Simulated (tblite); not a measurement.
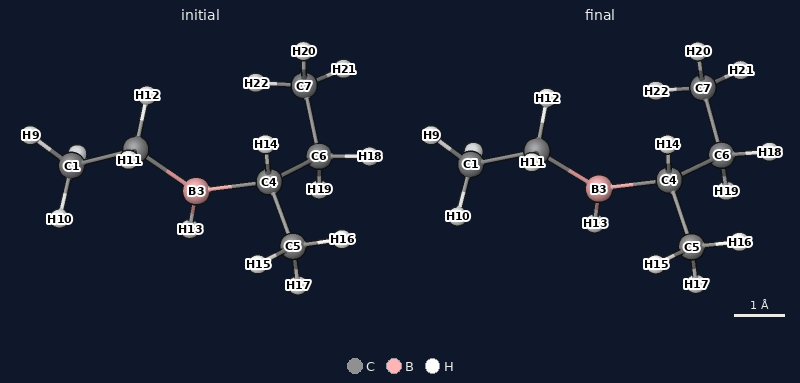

The structure of C6H15B before (left) and after (right) a relaxation, at one scale.

A ball-and-stick model, seen at a tilt.

Theory: GFN2-xTB geometry optimisation, gas phase in tblite. 

### Describe what moved and what it gained.

The energy falls by 0.174 eV in 60 geometry steps. The largest move after the best rigid fit is that of an H atom, 0.19 Å. By element the largest moves are H 0.19 Å, B 0.10 Å, C 0.09 Å. Some distances before and after: C–H 1.115 → 1.088 Å, B–C 1.613 → 1.589 Å, C–C 1.518 → 1.537 Å, C–C 1.550 → 1.538 Å. Bond angles that change, for instance: C–C–B 112.2° → 116.7°, B–C–H 107.7° → 112.0°, H–C–H 108.0° → 104.3°.

Time and hardware: the GFN2-xTB geometry optimisation behind this (22 atoms in its input) took 0.38 s on one thread of Arm Neoverse V1, with a peak memory of 0.18 GiB. The host was shared with other jobs.
